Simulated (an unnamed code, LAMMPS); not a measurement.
# Glassy 69SiO2-19Al2O3-6SrO-6Li2O (mol %) (106 atoms): a short ab initio trajectory, part 2 of 3

How do the atoms of glassy 69SiO2-19Al2O3-6SrO-6Li2O (mol %) (106 atoms) move, and what local order do they keep?

unnamed code; Kohn-Sham DFT, revPBE, PAW (set soft_2), plane waves.

The cell: 22 Si, 12 Al, 2 Sr, 4 Li and 66 O. The quench rate of 50 K/ps is orders of magnitude faster than experiment. The starting topology of bonds comes from the classical model. The Brillouin zone is sampled at Γ only, in a cell whose shortest periodic width is 11 Å.

So far: Starting point; The classical run that made the cell; Dynamics at 600 K.

## 3. Dynamics at 600 K (continued)

Rows from the run:

```tsv
time (fs)	T (K)	potential (meV/atom)	conserved (meV/atom)
0.0	600	0.0	0.00
13.0	770	-22.1	-0.05
27.0	607	-2.3	-0.03
40.0	679	-12.5	-0.07
53.0	725	-19.8	-0.06
67.0	641	-11.4	-0.05
80.0	647	-14.4	-0.05
93.0	658	-18.2	-0.09
107.0	640	-18.4	-0.09
120.0	621	-17.9	-0.06
133.0	653	-23.8	-0.07
147.0	599	-18.6	-0.06
160.0	586	-18.1	-0.06
173.0	662	-28.9	-0.11
187.0	569	-17.9	-0.08
200.0	597	-22.1	-0.08
```

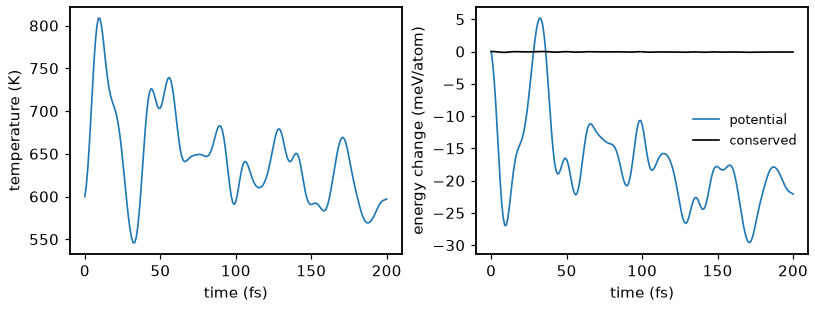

Temperature and energies against time.

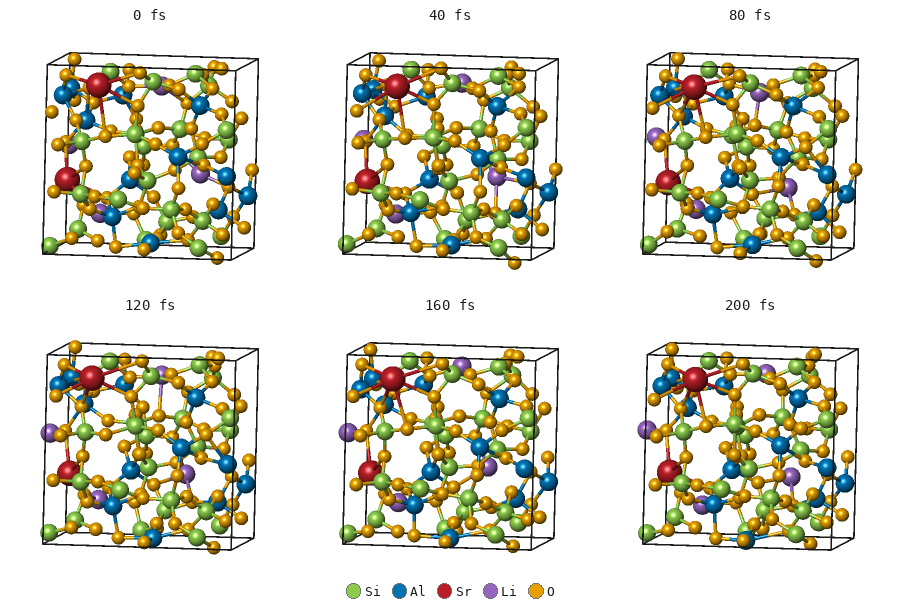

6 frames of the run. Bonds to atoms that aren't drawn are left out.

Mean square displacement from the first frame to the last: Si 0.031 Å², Al 0.056 Å², Sr 0.13 Å², Li 0.77 Å², O 0.075 Å².

Mean square displacement against time lag:

```tsv
time lag (fs)	Al (Å²)	Li (Å²)	O (Å²)	Si (Å²)	Sr (Å²)
1.0	5.1e-5	2.4e-4	1.0e-4	5.9e-5	1.2e-5
9.0	0.00389	0.0194	0.00758	0.00434	9.3e-4
17.0	0.0118	0.0646	0.0220	0.0121	0.00326
29.0	0.0235	0.159	0.0426	0.0208	0.00914
38.0	0.0295	0.235	0.0558	0.0245	0.0152
46.0	0.0335	0.298	0.0661	0.0277	0.0215
54.0	0.0373	0.357	0.0733	0.0309	0.0287
62.0	0.0413	0.411	0.0776	0.0338	0.0363
71.0	0.0459	0.463	0.0823	0.0366	0.0455
83.0	0.0510	0.507	0.0904	0.0390	0.0585
91.0	0.0535	0.520	0.0948	0.0397	0.0674
100.0	0.0551	0.523	0.0984	0.0407	0.0773
```

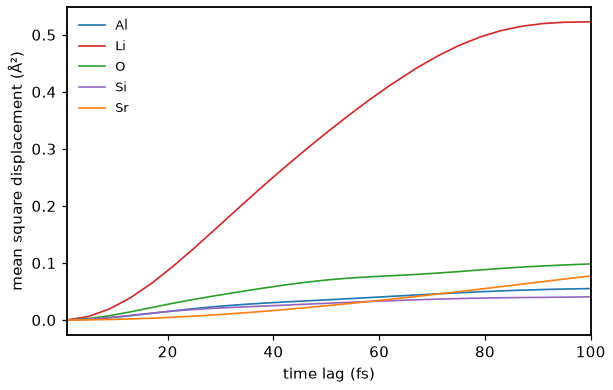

Mean square displacement against time lag.

Over the second half of 200 fs the temperature averages 619 K with swings of 30 K r.m.s. The conserved energy stays within 0.13 meV/atom, peak to peak. From first frame to last Li has the largest mean square displacement, 0.77 Å² at the end; the farthest move is 1.29 Å. The run spans 0.20 ps, too short for its means to be equilibrium values.

## 4. Local order late in the run

The g(r) is a mean over the second half.

Density 2.87 g/cm³, 12.02 Å³ an atom.

Mean of 14 frames. g(r), total and by pair (bins of 0.2 Å):

```tsv
r (Å)	total	O-O	O-Si	O-Al	O-Li	O-Sr	Si-Si
1.50	0.60	0.00	2.32	0.00	0.00	0.00	0.00
1.70	3.12	0.00	8.86	5.71	0.67	0.00	0.00
1.90	0.62	0.00	0.21	3.35	1.98	0.00	0.00
2.10	0.21	0.00	0.00	0.77	2.15	0.00	0.00
2.30	0.17	0.15	0.00	0.19	1.58	0.65	0.00
2.50	0.71	1.45	0.00	0.09	1.25	2.62	0.00
2.70	1.50	3.42	0.01	0.12	0.54	2.77	0.06
2.90	1.19	1.98	0.23	0.26	0.84	1.62	1.43
3.10	1.15	1.07	0.70	0.67	0.71	0.20	3.17
3.30	0.92	0.77	0.82	0.89	0.46	0.84	1.19
3.50	0.95	0.68	1.37	1.06	0.98	0.16	0.32
3.70	0.95	0.56	1.37	1.37	1.10	1.14	0.37
3.90	0.99	0.56	1.61	1.03	1.29	1.25	1.07
4.10	1.15	0.71	1.75	1.29	1.15	1.28	1.90
4.30	1.08	0.70	1.48	1.67	1.09	0.87	1.02
4.50	0.96	0.98	0.87	1.30	1.19	0.61	0.98
4.70	0.91	1.23	0.56	0.80	0.91	1.02	0.70
4.90	0.95	1.34	0.60	0.64	0.99	1.07	0.69
5.10	1.04	1.38	0.75	0.65	0.93	1.30	0.76
5.30	1.06	1.28	0.84	0.77	0.83	1.31	1.37
```

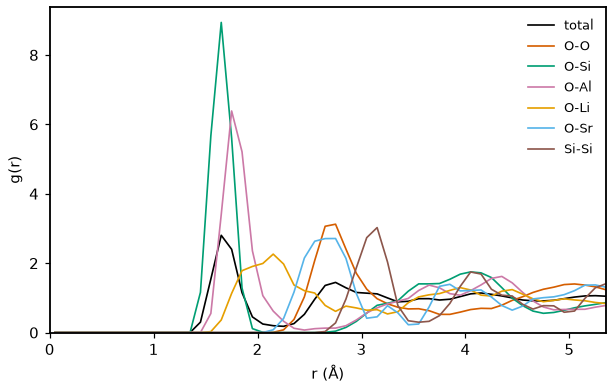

Pair distribution functions, lightly smoothed.

## 5. Single point at the last frame

The last frame is solved once more, with the analyses that the dynamics left out.

Input file input.yaml:

```yaml
crystal:
  lattice:
    - [10.8397, 0.0, 0.0]
    - [0.0, 10.8397, 0.0]
    - [0.0, 0.0, 10.8397]
  atoms:
    - { symbol: Si, position: [0.89496, 0.9483, 0.68159] }
    - { symbol: Si, position: [0.62496, 0.78036, 0.49662] }
    - { symbol: Si, position: [0.75963, 0.17402, 0.58314] }
    - { symbol: Si, position: [0.75109, 0.44366, 0.63175] }
    - { symbol: Si, position: [0.99886, 0.81093, 0.07687] }
    - { symbol: Si, position: [0.95033, 0.40548, 0.29953] }
    - { symbol: Si, position: [0.40607, 0.2568, 0.93801] }
    - { symbol: Si, position: [0.19899, 0.76868, 0.86557] }
    - { symbol: Si, position: [0.7837, 0.99536, 0.04462] }
    - { symbol: Si, position: [0.46718, 0.41983, 0.60115] }
    - { symbol: Si, position: [0.48454, 0.73419, 0.92864] }
    - { symbol: Si, position: [0.28016, 0.55578, 0.1511] }
    - { symbol: Si, position: [0.05984, 0.43674, 0.0236] }
    - { symbol: Si, position: [0.40581, 0.90376, 0.59568] }
    - { symbol: Si, position: [0.62721, 0.80066, 0.17712] }
    - { symbol: Si, position: [0.1171, 0.42613, 0.53424] }
    - { symbol: Si, position: [0.26652, 0.63781, 0.64402] }
    - { symbol: Si, position: [0.606, 0.50678, 0.38844] }
    - { symbol: Si, position: [0.80222, 0.54043, 0.90486] }
    - { symbol: Si, position: [0.76522, 0.17298, 0.31186] }
    - { symbol: Si, position: [0.24656, 0.07741, 0.09776] }
    - { symbol: Si, position: [0.86994, 0.65879, 0.25366] }
    - { symbol: Al, position: [0.37157, 0.14483, 0.68487] }
    - { symbol: Al, position: [0.87393, 0.95274, 0.4255] }
    - { symbol: Al, position: [0.59712, 0.03325, 0.81035] }
    - { symbol: Al, position: [0.6925, 0.77078, 0.77338] }
    - { symbol: Al, position: [0.54104, 0.31763, 0.19096] }
    - { symbol: Al, position: [0.35172, 0.83685, 0.22551] }
    - { symbol: Al, position: [0.13662, 0.02527, 0.82435] }
    - { symbol: Al, position: [0.55693, 0.49395, 0.00655] }
    - { symbol: Al, position: [0.12602, 0.96075, 0.29617] }
    - { symbol: Al, position: [0.90226, 0.7064, 0.53651] }
    - { symbol: Al, position: [0.18268, 0.31336, 0.79349] }
    - { symbol: Al, position: [0.32629, 0.38223, 0.36203] }
    - { symbol: Sr, position: [0.43962, 0.06647, 0.3459] }
    - { symbol: Sr, position: [0.83761, 0.23847, 0.86638] }
    - { symbol: Li, position: [0.14983, 0.67568, 0.32233] }
    - { symbol: Li, position: [0.16243, 0.90861, 0.54698] }
    - { symbol: Li, position: [0.33857, 0.55457, 0.87598] }
    - { symbol: Li, position: [0.99547, 0.19177, 0.14851] }
    - { symbol: O, position: [0.9382, 0.50114, 0.96348] }
    - { symbol: O, position: [0.59386, 0.43115, 0.67172] }
    - { symbol: O, position: [0.85171, 0.56551, 0.60456] }
    - { symbol: O, position: [0.87269, 0.11817, 0.06918] }
    - { symbol: O, position: [0.40622, 0.27794, 0.2675] }
    - { symbol: O, position: [0.01318, 0.43805, 0.42622] }
    - { symbol: O, position: [0.08248, 0.31287, 0.93301] }
    - { symbol: O, position: [0.66349, 0.14414, 0.69856] }
    - { symbol: O, position: [0.55043, 0.71912, 0.06285] }
    - { symbol: O, position: [0.69891, 0.18352, 0.44452] }
    - { symbol: O, position: [0.84783, 0.0411, 0.55914] }
    - { symbol: O, position: [0.1659, 0.57962, 0.54698] }
    - { symbol: O, position: [0.67152, 0.93461, 0.12339] }
    - { symbol: O, position: [0.25508, 0.88257, 0.35089] }
    - { symbol: O, position: [0.16138, 0.09505, 0.22221] }
    - { symbol: O, position: [0.77125, 0.4419, 0.78858] }
    - { symbol: O, position: [0.31911, 0.77517, 0.59207] }
    - { symbol: O, position: [0.50146, 0.59379, 0.86248] }
    - { symbol: O, position: [0.6976, 0.0751, 0.93241] }
    - { symbol: O, position: [0.34002, 0.77814, 0.92662] }
    - { symbol: O, position: [0.50967, 0.83778, 0.25959] }
    - { symbol: O, position: [0.77173, 0.82386, 0.45024] }
    - { symbol: O, position: [0.50936, 0.8856, 0.48678] }
    - { symbol: O, position: [0.96546, 0.82067, 0.63399] }
    - { symbol: O, position: [0.31778, 0.36206, 0.86455] }
    - { symbol: O, position: [0.20236, 0.88165, 0.76844] }
    - { symbol: O, position: [0.71177, 0.49976, 0.01579] }
    - { symbol: O, position: [0.52251, 0.3306, 0.01061] }
    - { symbol: O, position: [0.33015, 0.0304, 0.5585] }
    - { symbol: O, position: [0.21947, 0.33375, 0.46945] }
    - { symbol: O, position: [0.16706, 0.5353, 0.04524] }
    - { symbol: O, position: [0.41394, 0.2808, 0.61922] }
    - { symbol: O, position: [0.8338, 0.30093, 0.6217] }
    - { symbol: O, position: [0.56572, 0.83803, 0.85434] }
    - { symbol: O, position: [0.73676, 0.71865, 0.23293] }
    - { symbol: O, position: [0.46708, 0.96872, 0.71408] }
    - { symbol: O, position: [0.38005, 0.52869, 0.65989] }
    - { symbol: O, position: [0.27442, 0.70617, 0.17878] }
    [... 22 atom lines left out ...]
    - { symbol: O, position: [0.87503, 0.87505, 0.02103] }
    - { symbol: O, position: [0.89003, 0.26843, 0.31227] }
    - { symbol: O, position: [0.97074, 0.67988, 0.15086] }
    - { symbol: O, position: [0.08427, 0.76726, 0.95509] }
    - { symbol: O, position: [0.20152, 0.62775, 0.78277] }
    - { symbol: O, position: [0.80658, 0.68461, 0.8557] }
kpoints:
  mp_grid: { grid: [1, 1, 1] }
hamiltonian:
  xc: revpbe
scf:
  occupations: { method: fermi_dirac, width: 0.025 }
output:
  forces: true
  stress: true
  populations: true
  dos:
    method: { smearing: { sigma: 0.1 } }
    de: 0.1
    projected: { site_lists: { Al: [Al], Li: [Li], O: [O], Si: [Si], Sr: [Sr] } }
  eigenvalues: true
  write_density: true
  write_potential: true
  volumetric_format: npy
  elf: true
```

On the command line:

```console
$ dft run input.yaml --threads 4 --pin off --max-ram 8192MiB --backend cpu --events-out ev --progress --plain --runs-dir out
```

Numbers of over 12 decimals in the logs are rounded to 6 here.

The log of the run:

```text
[...]
Crystal: 106 atoms, lattice volume = 1273.655 Å³
Basis set: ecut = 420 eV, 24885 PW (Γ), exchange–correlation on 150×150×150 points (8 copies of the dense FFT grid, shifted against one another)
Bands: 382, of which v1, the nominal top of the filled ones, is band 276 counted from 1 (275 counted from 0)
Symmetry: 1 space group operations
[...]
k-points: 1
[...]
SCF iter   1: F=—  HF=-66078.821120 eV  |F-HF|=—  |Δ(HF+E_count)|=         —  Δρ=3.72e-3  dr2=2.12e-1  ethr=1.77e-3  ⟨swp⟩=7.0  Hψ=1973  notcnv=0  defer=33
[...]
SCF iter   9: F=-66078.808222 eV  HF=-66078.808222 eV  |F-HF|=7.13e-8  |Δ(HF+E_count)|=   6.65e-7  Δρ=1.92e-6  dr2=5.36e-8  ethr=1.81e-11  ⟨swp⟩=17.0  Hψ=3718  notcnv=0
SCF 1 converged in 9 iterations: F = -66078.808222 eV  dr2 = 5.36e-8
[...]
SCF converged after 9 iterations
Free energy (F): -66078.808222 eV
[...]
Internal energy: -66078.808222 eV  (E = F + TS)
E sigma→0 (E₀):  -66078.808222 eV
Fermi energy:    6.652344 eV
[...]
--- Forces (eV/Å), atoms counted from 1 ---
  atom   1  Si     0.69810721     0.05495727     1.33108378
  atom   2  Si     1.78412087     1.51080565     1.59509788
  atom   3  Si    -1.57719864    -0.32242499     0.79016245
  atom   4  Si     0.90620346     1.23603829    -0.61142824
  atom   5  Si    -0.34847943    -1.35732403    -1.70374161
  atom   6  Si    -1.65972045    -0.64691695    -2.22906795
  atom   7  Si    -0.97673531     2.35956708     0.77171882
  atom   8  Si     1.30532012    -0.47110413    -0.81161139
  atom   9  Si     0.72220858     3.50983552    -1.24137548
  atom  10  Si    -1.51619170    -0.70950945     0.74789208
  atom  11  Si     0.69352551    -0.18153986    -0.75175213
  atom  12  Si    -1.06871193     2.55750083     0.26566743
  atom  13  Si    -1.85491468    -1.97627166     0.23892633
  atom  14  Si    -0.55687699     0.68110604     0.32604404
[...]
atom 105  O      0.45510522     2.60186100     0.49510092
  atom 106  O     -1.27947027    -1.13322246     0.22982345
  max |Σ_I F_I| component: 1.73e-4 eV/Å
--- Stress (GPa, compression-positive) ---
        2.082407       0.145494      -0.743585
        0.145484       1.591599       0.880734
       -0.743590       0.880729       5.368929
  P = ⅓ Tr σ = 3.0143 GPa (30.143 kbar)
--- Band table (eV) ---
[...]
--- Löwdin populations: 106 sites ---
  site symbol       q [e]
     0     Si      2.2944
     1     Si      2.2684
     2     Si      2.3156
[...]
105      O      6.8040
  spilling = 0.011866 (of n_electrons = 552.000000)
```

Elapsed: 24 s, on 4 threads of Arm Neoverse V2, shared host; peak memory 1.7 GiB; 91 s of CPU time.

Numbers from this run:

```yaml
free_energy: -66078.8082 eV
free_energy_per_atom: -623.3850 eV/atom
scf_cycles: 9
pressure: 3.014 GPa
r_m_s_force_component: 1.192 eV/Å
longest_force: 6.125 eV/Å
fermi_energy: 6.652 eV
spacing_of_highest_filled_and_lowest_empty_level: 3.501 eV
spilling_of_the_projection: 0.01187
```

Length of the force by element:

```tsv
element	coordination	atoms	mean length of the force (eV/Å)	spread	least	most
Al	all	12	1.93	0.839	0.466	3.49
Li	all	4	0.699	0.435	0.389	1.45
O	all	66	1.71	1.05	0.282	6.13
Si	all	22	2.30	0.746	0.938	3.88
Sr	all	2	0.615	0.247	0.368	0.862
```

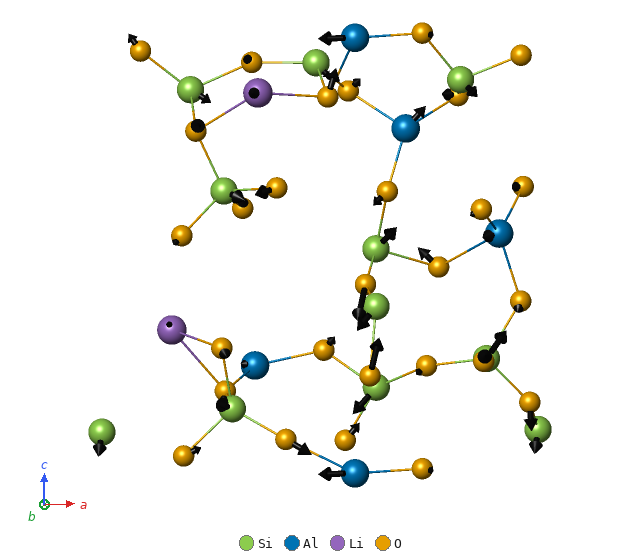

Forces as arrows; the longest in the cell is 6.13 eV/Å. Drawn is a slice 4 Å thick, seen along the normal of the ac plane. Bonds to atoms that aren't drawn are left out.

Löwdin charges by element (they lack the spilled electrons, 0.062 e an atom on average):

```tsv
element	coordination	atoms	mean charge (e)	spread	least	most
Al	all	12	1.34	0.0273	1.28	1.37
Li	all	4	0.818	0.0102	0.806	0.832
O	all	66	-0.823	0.0524	-1.00	-0.751
Si	all	22	1.72	0.0335	1.67	1.78
Sr	all	2	1.87	0.0177	1.85	1.89
```

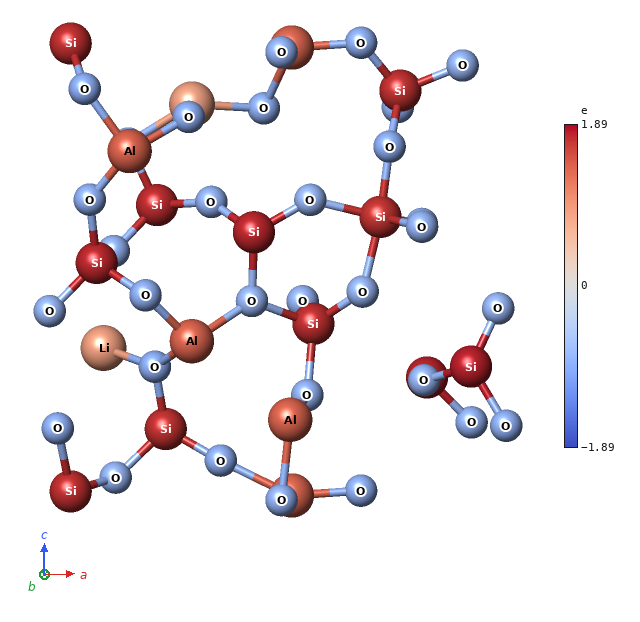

Atoms coloured by Löwdin charge. Drawn is a slice 4 Å thick, seen along the normal of the ac plane.

States in the cell by windows of 1 eV, zero at the Fermi level; the larger projections on atomic orbitals stand beside the total:

```tsv
from (eV)	to (eV)	total	O p	Si p
-10	-9	15.5	10.9	1.3
-9	-8	31.1	23.3	4.2
-8	-7	35.4	27.2	4.2
-7	-6	51.6	41.8	4.5
-6	-5	62.5	54.9	2.3
-5	-4	69.0	63.9	1.5
-4	-3	74.3	70.4	0.9
-3	-2	30.6	29.4	0.3
-2	-1	3.5	3.3	0.0
-1	1	0.0	0.0	0.0
1	2	2.0	0.1	0.1
2	3	0.0	0.0	0.0
3	4	12.0	1.7	1.9
4	5	27.7	3.2	6.2
```

Between -26 and -10 eV lie 166 more states.

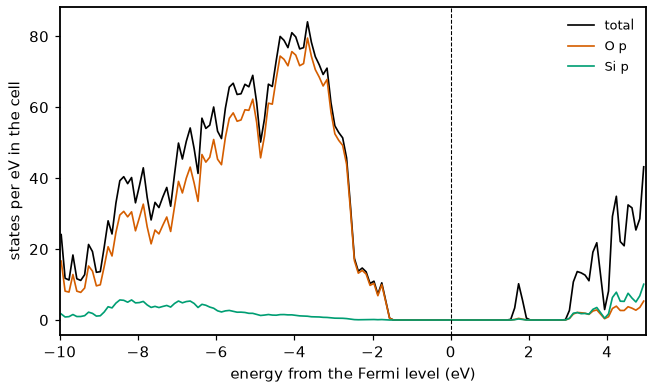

Total and projected density of states, with the broadening of the input.

The levels nearest the highest filled one (over half full), pooled over k-points and spins:

```tsv
level less the highest filled one (eV)	occupation
-0.820	2
-0.686	2
-0.539	2
-0.407	2
-0.223	2
0	2
3.50	0
4.91	0
5.06	0
5.21	0
5.40	0
5.45	0
```

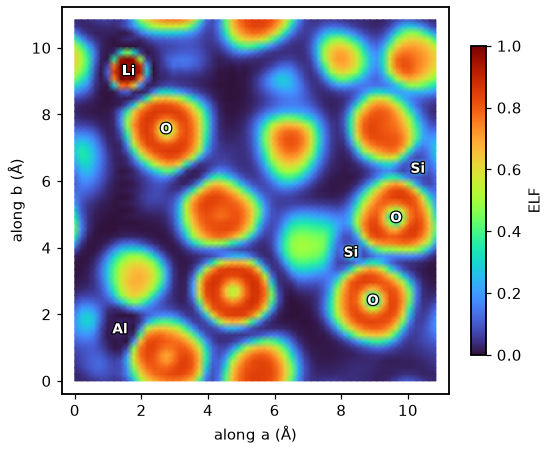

ELF in the ab plane at fractional z = 0.312, with atoms of Si and Al and Li and O within 0.2 Å of it. It is the smooth field of the valence electrons, not physical close to the nuclei. The map starts off the cell's origin, so that atoms lie inside it.

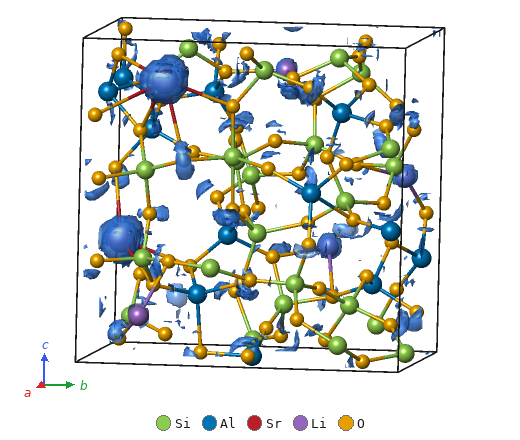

Surface of ELF = 0.85.

(Part 2 of 3 ends here.)

[Logs are printed without paths, hosts, clocks, repeated set-up lines and the standing remarks that a program may print on its own settings, such as how far it seeks lower states.]

[Hosts, paths, dates, database ids (printed as entryN), source tags and the programs' standing remarks are cut or masked in the printed files.]
